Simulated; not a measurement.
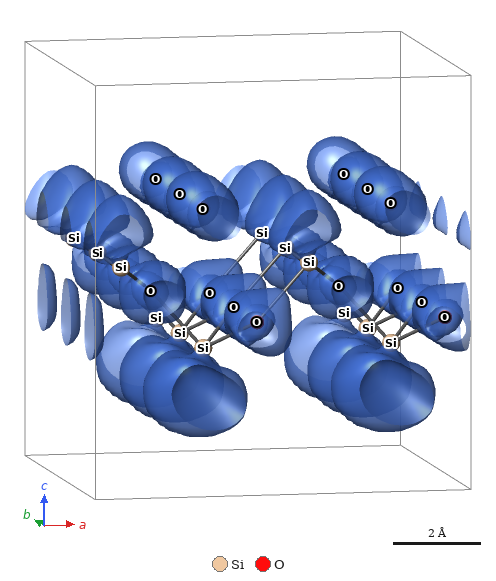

*Si$_{2}$O$_{3}$ (slab). Isosurface of the electron localisation function at 0.75 (blue), seen slightly off an axis. Only the valence region is drawn (cores and ρ < 0.01 e/Å³ removed). Sticks mark near contacts.*

A point of a scan over the structure, not its minimum; not relaxed (largest force 1.0 eV/Å); PAW files of the earlier set (soft_1); spin-polarised.

Method: DFT PBE+D3(BJ), scalar-relativistic, plane waves, PAW.

Input file:

```
crystal:
  lattice:
    - [4.4348229101, 0.0, 0.0]
    - [0.0, 2.6747402367, 0.0]
    - [0.0, 0.0, 17.6071906016]
  atoms:
    - { symbol: Si, position: [0.167983186, 0.25, 0.3468577549] }
    - { symbol: Si, position: [0.667983186, 0.75, 0.2271799114] }
    - { symbol: O, position: [0.392016814, 0.75, 0.304483056] }
    - { symbol: O, position: [0.892016814, 0.25, 0.2695546102] }
    - { symbol: O, position: [0.667983186, 0.75, 0.3786629425], spin: 2.0 }
basis:
  ecutwfc: 420
kpoints:
  mp_grid: { grid: [6, 10, 1] }
hamiltonian:
  xc: pbe
  pseudopotentials: { kind: paw, paw: { folder: soft_1 } }
  dispersion: d3bj
scf:
  occupations: { method: gaussian, width: 0.05 }
output:
  forces: true
  eigenvalues: true
  populations: true
  write_density: true
  write_potential: true
  elf: true
  volumetric_format: npy
magnetization:
  spin_polarized: true
relax:
  adjacent_minimum: "off"
  f_tol: 0.025
  max_steps: 16
  constraints: [{ sites: [0, 1, 2, 3] }, { sites: [4], fix: xy }]
efield:
  axis: 3
  dipole_correction: true
  ramp_width: 0.04
```

Launched as:

```sh
dft run input.yaml --threads 1 --pin off --max-ram 3072MiB --backend cpu --events-out ev --progress --plain --runs-dir out
```

The fields are those of the run's last geometry, not of the input's.

**Where are the electrons localised?**

The surface consists of two regions on O in which the atom's valence shell and bonds are merged, two lobes on Si, pointing away from the bonds (non-bonding electrons) and one region wrapped around O (its valence shell), counted in one cell of 5 atoms. Counts are for one cell; the picture repeats the cell along the surface.

Values along the shortest contacts:
Si–O (1.83 Å): the ELF peaks at about 0.85 between the atoms.
